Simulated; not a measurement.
## Run report: CmF2, single-point calculation

The run: single-point calculation of CmF2 (3 atoms in the cell). Method and program: DFT, PBEsol, paw_fr, spin-orbit coupling.

The structure was built on a prototype by a generator; it need not be a known phase. The run did not end well.

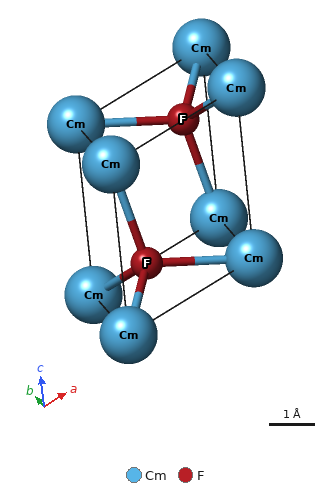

Figure 1. The input geometry (ball-and-stick view of the reduced cell, seen slightly off an axis). Near neighbours in the crystal (not all of them lie inside the picture): Cm has 8 F at 2.48 Å; F has 4 Cm at 2.48 Å.

### Input file
```yaml
crystal:
  lattice:
    - [2.023266133405, 1.168133246828, 3.304839834511]
    - [-2.023266133405, 1.168133246828, 3.304839834511]
    - [0.0, -2.336266493464, 3.304839834578]
  atoms:
    - { symbol: Cm, position: [0.0, 0.0, 0.0], spin: 7.0, spin_axis: [0, 0, 1] }
    - { symbol: F, position: [0.2500460917, 0.2500460917, 0.2500460917] }
    - { symbol: F, position: [0.7499539083, 0.7499539083, 0.7499539083] }
basis:
  ecutwfc: 420
  ecutrho_ratio: 4
kpoints:
  mp_grid: { grid: [10, 10, 10] }
hamiltonian:
  xc: pbesol
  pseudopotentials: { kind: paw_fr }
scf:
  occupations: { method: gaussian, width: 0.05 }
output:
  forces: true
  stress: true
magnetization:
  noncollinear: true
  spin_orbit: true
```

Launched with:
```bash
dft run input.yaml --threads 4 --pin off --max-ram 4096MiB --backend cpu --events-out ev --progress --plain --runs-dir out
```

### Output
```
Warning: output.stress: scf.convergence.dr2_threshold = 1e-7 eV (the SCF's general default) is looser than the 3e-10 eV advised for a printed stress (1e-10 eV for each atom of the cell: 3). What an SCF threshold leaves in a stress goes as its square root, and in the free energy as the threshold itself, and one threshold admits the most on a small cell: of the crystals measured, under no hybrid functional and no lock of the moments, on runs that ended without the residual-converged pass, on stresses that held no estimate of that error, the worst erred by over 100 MPa in a component at 1e-7 eV an atom and by under 5 at 1e-10. Set scf.convergence.dr2_threshold to 3e-10 eV or tighter. The threshold is an SCF's pass mark: one that does not reach it within its budget of iterations ends unconverged, or closes short of it on a stop that the run arms, and scf.convergence.dr2_threshold's page says what that costs each kind of run
band count auto-derived: 46, from the close of a first SCF at 40 (N_el = 32.0; filled up to band 32; 40 by the electrons, moments and atoms)
Engine: dft, aarch64-unknown-linux-gnu
Pseudopotentials: kind: paw_fr
Pseudopotential: Cm, paw_fr, valence charge 18, recommended cutoff 420 eV (normal), Cm.paw#standard-fr
Pseudopotential: F, paw_fr, valence charge 7, recommended cutoff 420 eV (normal), F.paw#standard-fr
Functional definition: PBEsol
  exchange = pbesol_x
  correlation = pbesol_c
Crystal: 3 atoms, lattice volume = 46.865 Å³
Basis set: ecut = 420 eV, 941 PW (Γ), exchange–correlation on 60×60×60 points (8 copies of the dense FFT grid, shifted against one another)
Bands: 40, of which v1, the nominal top of the filled ones, is band 32 counted from 1 (31 counted from 0)
Symmetry: 6 space group operations + 6 with time reversal
Magnetic group: BNS 166.101 (UNI 1331), of the structure as read, at distance tolerance 3.6e-5 Å
k-points: 116 of 1000 (time reversal used)
Projection manifold: j_resolved (fully-relativistic pseudo-atomic orbitals)
Non-local potential: Cm, projectors of the file, l = 0: 3, l = 1: 4, l = 2: 4, l = 3: 6
Non-local potential: F, projectors of the file, l = 0: 2, l = 1: 4, l = 2: 2
PAW form: soft (Blöchl's): semilocal exchange-correlation on the pseudo side does not see the compensation charge
PAW frozen core: Cm, regenerated for the run's functional, and the local potential with it (the file was generated under x = pbe(κ = 0.804, μ = 0.2195149727645171), c = pbe(β = 0.06672455060314922))
PAW frozen core: F, regenerated for the run's functional, and the local potential with it (the file was generated under x = pbe(κ = 0.804, μ = 0.2195149727645171), c = pbe(β = 0.06672455060314922))
PAW one-centre angular grid: Cm, 590 points (default); XC on 64 Gauss nodes
PAW one-centre angular grid: F, 110 points (default); XC on 64 Gauss nodes
Initial density: superposition of atomic densities (chi_scale 0.1, normalization cell, long waves kept (reshape's long-wave potential 0.00 eV rms))
Starting moments: Σ|m| = 7 μB on 1 of 3 sites
Initial wavefunctions: pseudopotential atomic-orbital guess
Functional: x = pbesol(κ = 0.804, μ = 0.12345679012345678), c = pbesol(β = 0.046)
SCF iter   1: F=—  HF=-17732.071023 eV  |F-HF|=—  |Δ(HF+E_count)|=         —  Δρ=9.26e-1  dr2=4.89e2  dr2_m=1.82e1  ethr=3.10e-3  |M|=7.21e-1 ∫|m|=7.22e-1 μB  |m|>n=0.0e0 m-floor=0.0e0 τ_xc=1.3e-11 mc-row=0.0e0  β_m=0.30  ⟨swp⟩=4.9  Hψ=19126  notcnv=0
preconditioner: auto → Kerker (q_TF=auto, 2.560 Å⁻¹)  [metal: Δε(μ)=0.004 eV  Ē_g=8.729 eV  σ=0.050 eV  W_gap=0.05  n_scr=14 (ndim 8)  ℏωp=28.7 eV  f_vac=0.010  D(μ)=2.84/eV (n_scr^D=26)]
spin=Noncollinear: Kerker preconditioning applied to the charge; magnetization (m_x, m_y, m_z) channels mix plain (no charge-response kernel on spin).
SCF iter   2: F=—  HF=-17712.771331 eV  |F-HF|=—  |Δ(HF+E_count)|=    1.93e1  Δρ=2.89e-1  dr2=2.69e1  dr2_m=5.96e0  ethr=3.10e-3  |M|=6.29e0 ∫|m|=6.30e0 μB  |m|>n=0.0e0 m-floor=0.0e0 τ_xc=1.0e-3 mc-row=0.0e0  β_m=1.00  ⟨swp⟩=8.1  Hψ=17705  notcnv=0  defer=325
SCF iter   3: F=—  HF=-17704.715117 eV  |F-HF|=—  |Δ(HF+E_count)|=    8.06e0  Δρ=1.34e-1  dr2=4.98e0  dr2_m=1.40e-1  ethr=3.10e-3  |M|=6.20e0 ∫|m|=6.21e0 μB  |m|>n=2.0e-3 m-floor=2.0e-3 τ_xc=9.3e-3 mc-row=2.0e-3  β_m=1.00  ⟨swp⟩=5.0  Hψ=12745  notcnv=0  defer=283
SCF iter   4: F=—  HF=-17706.482814 eV  |F-HF|=—  |Δ(HF+E_count)|=    1.77e0  Δρ=4.47e-2  dr2=1.31e0  dr2_m=3.91e-2  ethr=3.10e-3  |M|=5.65e0 ∫|m|=5.66e0 μB  |m|>n=3.7e-5 m-floor=3.7e-5 τ_xc=1.1e-2 mc-row=3.7e-5  β_m=0.30  ⟨swp⟩=4.1  Hψ=13289  notcnv=0  defer=147
Mixer restart at iter 4: flushing history
spin-set hold released at iteration 4 (site moments contracting): the magnetisation degrees of freedom join the quasi-Newton model from the next iteration; the mixer history was flushed
SCF iter   5: F=—  HF=-17707.216407 eV  |F-HF|=—  |Δ(HF+E_count)|=   7.34e-1  Δρ=1.93e-2  dr2=1.54e-1  dr2_m=1.46e-2  ethr=3.10e-3  |M|=5.90e0 ∫|m|=5.90e0 μB  |m|>n=0.0e0 m-floor=0.0e0 τ_xc=1.1e-2 mc-row=0.0e0  β_m=0.56  ⟨swp⟩=4.4  Hψ=10420  notcnv=0  defer=135
SCF iter   6: F=—  HF=-17708.151490 eV  |F-HF|=—  |Δ(HF+E_count)|=   9.35e-1  Δρ=2.00e-2  dr2=5.01e-2  dr2_m=4.33e-2  ethr=4.81e-4  |M|=6.09e0 ∫|m|=6.09e0 μB  |m|>n=0.0e0 m-floor=0.0e0 τ_xc=1.6e-2 mc-row=0.0e0  β_m=0.78  ⟨swp⟩=3.6  Hψ=10529  notcnv=0  defer=149
SCF iter   7: F=—  HF=-17708.308869 eV  |F-HF|=—  |Δ(HF+E_count)|=   1.57e-1  Δρ=5.02e-3  dr2=1.27e-2  dr2_m=2.71e-3  ethr=1.57e-4  |M|=6.13e0 ∫|m|=6.20e0 μB  |m|>n=0.0e0 m-floor=0.0e0 τ_xc=1.6e-2 mc-row=0.0e0  β_m=0.80  ⟨swp⟩=4.0  Hψ=10251  notcnv=0  defer=148
SCF iter   8: F=—  HF=-17708.316163 eV  |F-HF|=—  |Δ(HF+E_count)|=   7.29e-3  Δρ=6.47e-3  dr2=2.03e-2  dr2_m=2.30e-3  ethr=3.98e-5  |M|=6.01e0 ∫|m|=6.12e0 μB  |m|>n=0.0e0 m-floor=0.0e0 τ_xc=1.5e-2 mc-row=0.0e0  β_m=0.90  ⟨swp⟩=2.6  Hψ=10003  notcnv=0  defer=147
SCF iter   9: F=—  HF=-17708.317729 eV  |F-HF|=—  |Δ(HF+E_count)|=   1.57e-3  Δρ=2.21e-3  dr2=1.46e-3  dr2_m=5.27e-4  ethr=3.98e-5  |M|=6.00e0 ∫|m|=6.14e0 μB  |m|>n=0.0e0 m-floor=0.0e0 τ_xc=1.5e-2 mc-row=0.0e0  β_m=0.95  ⟨swp⟩=2.8  Hψ=6530  notcnv=0  defer=144
SCF iter  10: F=—  HF=-17708.320467 eV  |F-HF|=—  |Δ(HF+E_count)|=   2.74e-3  Δρ=2.13e-3  dr2=1.75e-3  dr2_m=4.93e-4  ethr=4.57e-6  |M|=5.97e0 ∫|m|=6.17e0 μB  |m|>n=0.0e0 m-floor=0.0e0 τ_xc=1.5e-2 mc-row=0.0e0  β_m=0.97  ⟨swp⟩=3.0  Hψ=7882  notcnv=0  defer=145
SCF iter  11: F=—  HF=-17708.322521 eV  |F-HF|=—  |Δ(HF+E_count)|=   2.05e-3  Δρ=2.35e-3  dr2=3.08e-3  dr2_m=4.77e-4  ethr=4.57e-6  |M|=5.93e0 ∫|m|=6.19e0 μB  |m|>n=0.0e0 m-floor=0.0e0 τ_xc=1.5e-2 mc-row=0.0e0  β_m=0.99  ⟨swp⟩=2.9  Hψ=7749  notcnv=0  defer=145
```

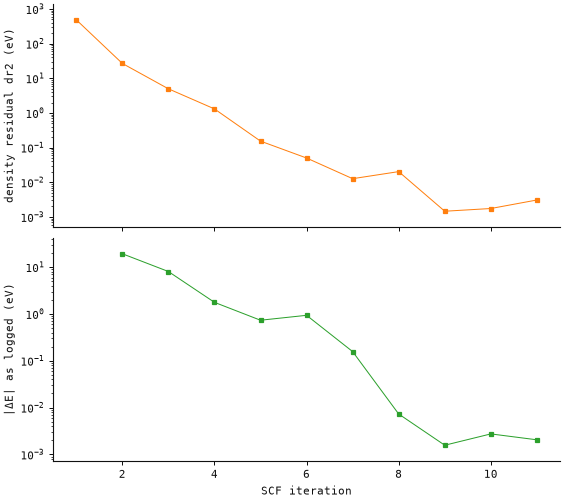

Figure 2. Convergence of the self-consistent field: density residual dr2 and size of the energy change against the SCF iteration. The run ended after 11 iterations.

```
Error: SIGTERM received: cancelled by the caller after 11 completed SCF iterations
```

### What the run reported

| quantity | value |
| --- | --- |
| outcome | stopped at the time limit |
| space group (tolerance 0.01 Å) | Fm-3m (225) |
| hardware | 4 threads of an Arm (aarch64) CPU, shared host |
| wall time | 36 s (CPU time 2.3 min) |
| peak memory | 0.85 GiB |

Settings chosen away from the usual ones: hamiltonian.pseudopotentials = {"kind": "paw_fr"}, magnetization = {"noncollinear": true, "spin_orbit": true}. The run was cut off by its time limit, so the output is incomplete. The program warns: the SCF threshold is looser than advised for the printed stress; cancelled by the caller after 11 completed SCF iterations.
